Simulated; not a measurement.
CH₅NSeSi

```xyz
9

N     0.5796    1.7649   -0.3834
C     0.1860    0.6307   -0.8068
Si    0.4374   -0.8915    0.2885
Se   -1.5964   -1.6054    1.0543
H     0.3506    2.5083   -1.0555
H    -0.3421    0.4955   -1.7756
H     1.3741   -0.5541    1.3954
H     0.9373   -2.0458   -0.5163
H    -1.8380   -0.3490    1.7826
```

Computed with RKS PBE0-D4/def2-SVP.

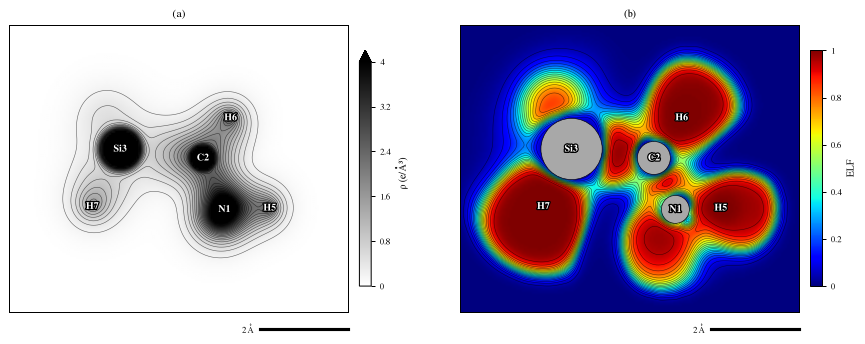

Figure 1. (a) total electron density; (b) electron localisation function on the plane of atoms N1, C2 and H6. Grey discs cover the atomic cores in the ELF map.

Q: Describe what can be read from this map.

A:
- The section cuts through N, C, Si and H sites.
- C–N (1.27 Å): ρ at the midpoint is about 2.8 e/Å³; the ELF peaks at about 0.90 between the atoms (localised, covalent bonding).
- C–Si (1.89 Å): ρ at the midpoint is about 0.96 e/Å³; the ELF peaks at about 1 between the atoms; a shared electron pair.
- N–H (1.03 Å): ρ is about 2.8 e/Å³ halfway; the ELF climbs to about 1 towards the hydrogen, as it does in any bond to H (an ordinary covalent bond to hydrogen).
- C–H (1.11 Å): ρ is about 1.9 e/Å³ halfway; the ELF climbs to about 1 towards the hydrogen; a covalent bond by its length.
- Si–H (1.49 Å): the density is about 0.78 e/Å³ at the midpoint; the ELF climbs to about 1 towards the hydrogen.
- The ELF also peaks beside N1, away from the bonds: lone-pair regions.

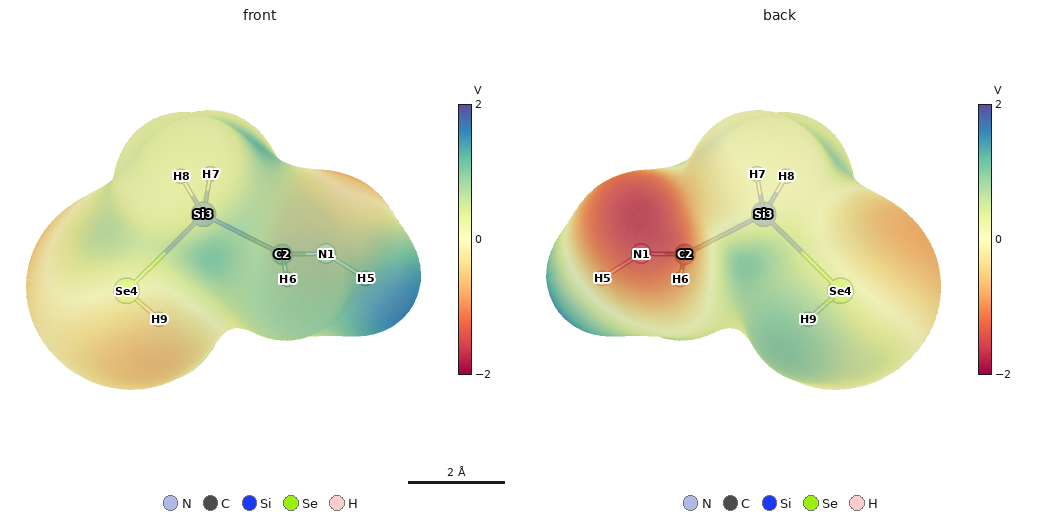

Figure 2. The molecular electrostatic potential painted on the density surface at 0.002 e/bohr³, seen from the front and from behind; the colour scale runs from red (negative) to blue (positive).

Q: Which sites attract a positive test charge, and which a negative one?

A: A positive charge is drawn to the negative regions and a negative charge to the positive ones. The most negative region (about −1.7 V) lies over N1, the most positive (about +1.6 V) over H5. N1 is a likely acceptor of a hydrogen bond.

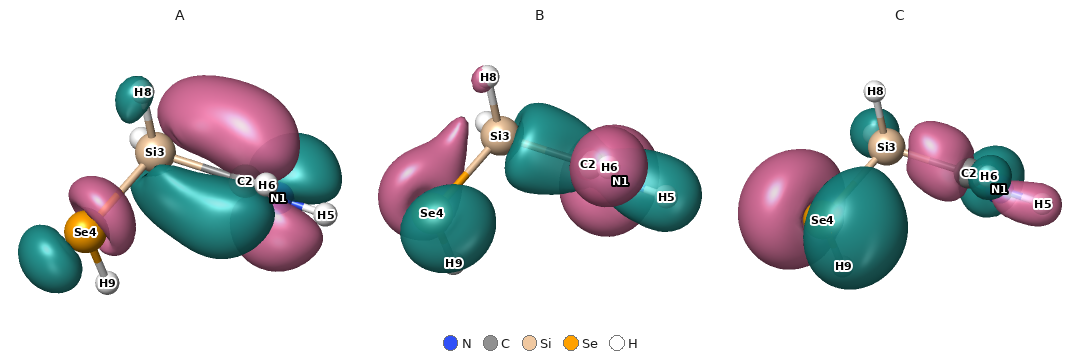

Figure 3. Three frontier orbitals at ±0.1 Å⁻³ᐟ² (teal and pink are the two phases), in no order.

Q: Which picture is the HOMO−1, the HOMO and the LUMO?

A: B is the HOMO−1 (−7.55 eV). By Hirshfeld shares it lies mainly on N1 (about 45 %), Se4 (about 20 %), C2 (about 10 %), Si3 (about 10 %) and H6 (about 5 %). C is the HOMO (−6.93 eV). By Hirshfeld shares it lies mainly on Se4 (about 70 %), N1 (about 10 %), Si3 (about 10 %) and C2 (about 5 %); largely a lone pair of Se4. A is the LUMO (−1.09 eV). It lies mainly on N1 (about 35 %), C2 (about 30 %), Si3 (about 15 %) and Se4 (about 10 %); π-antibonding (π*) across N1–C2.

Q: What is the HOMO–LUMO gap?

A: 5.84 eV between the orbital energies.

Timing: the PBE0-D4/def2-SVP relaxation behind this (9 atoms in its input) took 61 s (wall time) on 2 threads of Intel Xeon Platinum 8488C (Sapphire Rapids), with a peak memory of 0.26 GiB. Command: `dft run input.yaml --threads 2 --pin off --max-ram 3072MiB --backend cpu --events-out ev --progress --plain --runs-dir out`. The host was shared, so the time is rough. The program was a development build.
